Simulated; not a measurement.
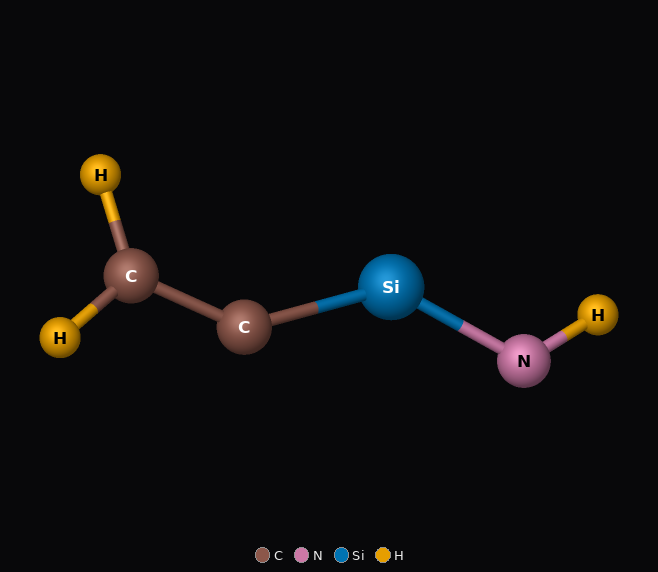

The geometry was computed by an optimisation with PBE0-D4/def2-TZVP. No frequency run is at hand to confirm it as a minimum. Level of theory: RKS PBE0-D4/def2-TZVPP.

Predict the main results.

The species is C2H3NSi.
- HOMO energy (Kohn–Sham orbital): −6.45 eV
- LUMO energy (Kohn–Sham orbital): −2.60 eV
- HOMO–LUMO gap: 3.85 eV
- dispersion correction: −11.1 kJ/mol

The PBE0-D4/def2-TZVPP run behind this (7 atoms in its input) took 2.3 s of wall time on 2 threads of Arm Neoverse V2. The host was shared with other jobs. The program was a development build.
